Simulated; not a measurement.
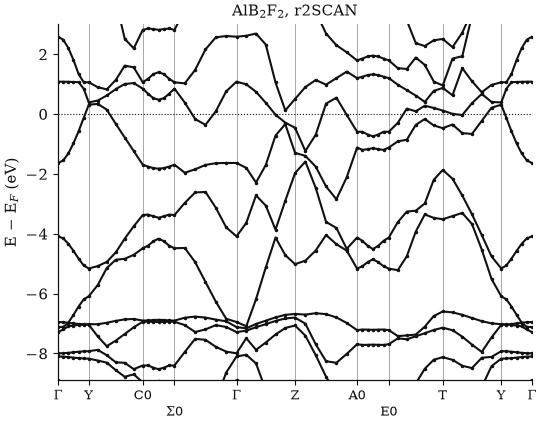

Band structure. Energies are counted from the Fermi level. The path runs straight from each named point to the next. The path has few k points, so lines between them are rough.

System: AlB₂F₂, space group Cmmm, 5 atoms in the cell.

Computed with an electronic-structure code: DFT with r2SCAN, PAW plane waves, no spin polarisation, 9×9×8 k mesh, 500 eV cutoff, Fermi-Dirac smearing of 0.1 eV.

> Is there a gap at the Fermi level?

A metal: bands cross the Fermi level along this path.

> Which levels at Z lie nearest to the Fermi level?

At Z the nearest levels lie 0.46 eV below and 0.50 eV above the Fermi level.

The structure was built from a prototype or by substitution, so it need not be a known phase. The electron count is odd and the run has no spin polarisation, so a magnetic state may lie lower. The atoms aren't at rest in this cell (largest force 2.6 eV/Å), so the relaxed material can differ. The cell is at 69 GPa in this functional.

The run behind this (5 atoms in its input) needed 67 s of wall time on one thread (processor not recorded). The program was a development build.
